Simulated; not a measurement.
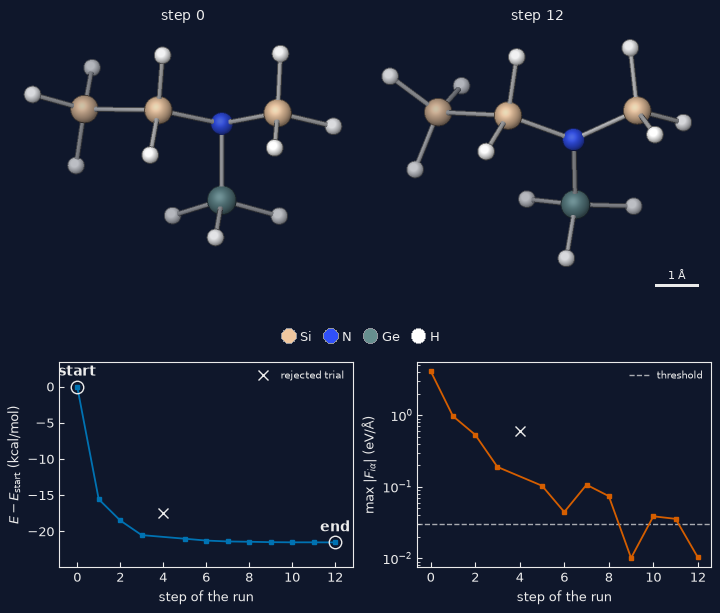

First and last geometry of a relaxation of GeSi3NH11 (coarse preliminary run), with the history of the run. A ball-and-stick model, seen at a tilt.

The start comes from a force field.

All numbers below come from RKS PBE-D4/def2-SVP. Settings: force threshold 0.03 eV/Å; at most 200 steps.

What do the curves and the structures tell?

It converged. After 11 accepted moves (12 points after the start) the energy has fallen by 21.5 kcal/mol. The largest force component goes from 4.1 to 0.01 eV/Å. The line search rejected the trial step at point 4 of the run, counted from 0. An H atom moves most after the best rigid fit: 0.75 Å. By element the largest moves are H 0.75 Å, N 0.70 Å, Si 0.31 Å, Ge 0.13 Å. Some distances before and after: Si–Si 2.189 → 2.363 Å, H–Si 1.364 → 1.510 Å, H–Si 1.453 → 1.508 Å, H–Si 1.555 → 1.505 Å. Among the angles between lasting bonds that change: Si–N–Si 103.9° → 120.3°, Si–N–Ge 106.2° → 119.9°, Si–N–Ge 106.4° → 118.9°.

The run behind this (16 atoms in its input) took 35 s on 4 threads of Arm Neoverse V1. The command was `dft run in.yaml --threads 4 --pin off --events-out ev --progress --plain --max-ram 11315MiB`. The host was shared, so the time is rough. The program was a development build.
